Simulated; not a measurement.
# ZrC/MoSe₂/ZrC, plane by plane

A film of MoSe₂ between ZrC on both sides, with empty space beyond the electrodes. The picture shows the structure after relaxing the atoms with PBE with D3(BJ) dispersion.

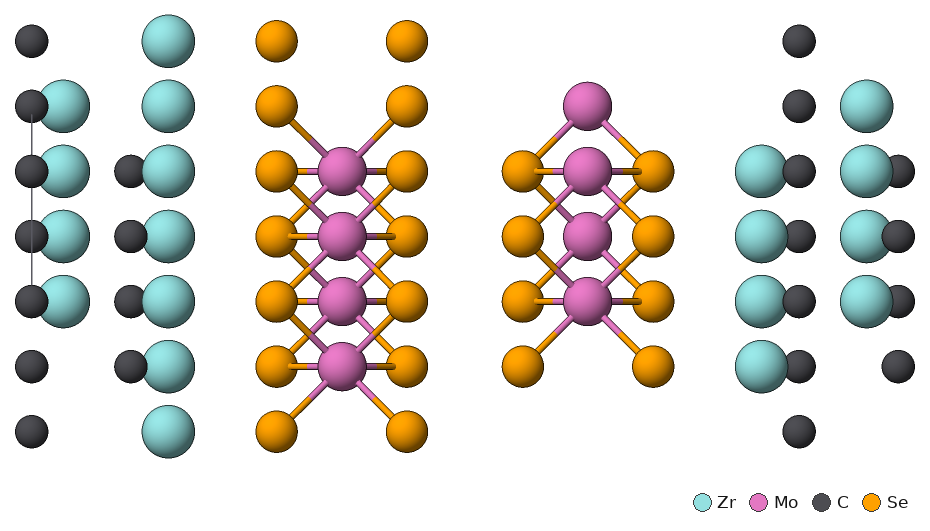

Left to right the picture shows four planes of ZrC, six planes that each hold Mo or Se, and four planes of ZrC. From its first to its last plane the MoSe₂ film measures 9.64 Å. On both sides the electrode's nearest plane stands 2.77 Å away. To share one net in the plane, the materials are stretched (+) or compressed (−) along the interface: MoSe₂ by +0.9 %.

| plane | atoms | distance to the next (Å) |
| --- | --- | --- |
| 1 | 1 C | 0.81 |
| 2 | 1 Zr | 1.73 |
| 3 | 1 C | 0.96 |
| 4 | 1 Zr | 2.77 |
| 5 | 1 Se | 1.68 |
| 6 | 1 Mo | 1.66 |
| 7 | 1 Se | 2.97 |
| 8 | 1 Se | 1.66 |
| 9 | 1 Mo | 1.68 |
| 10 | 1 Se | 2.77 |
| 11 | 1 Zr | 0.96 |
| 12 | 1 C | 1.73 |
| 13 | 1 Zr | 0.81 |
| 14 | 1 C |  |

Run time: 63 s on 4 threads of Arm Neoverse V1, shared host (relaxation of atoms, PBE+D3(BJ), Zr2MoC2Se2, 14 atoms, k-mesh 8×8×1, cutoff 420 eV).
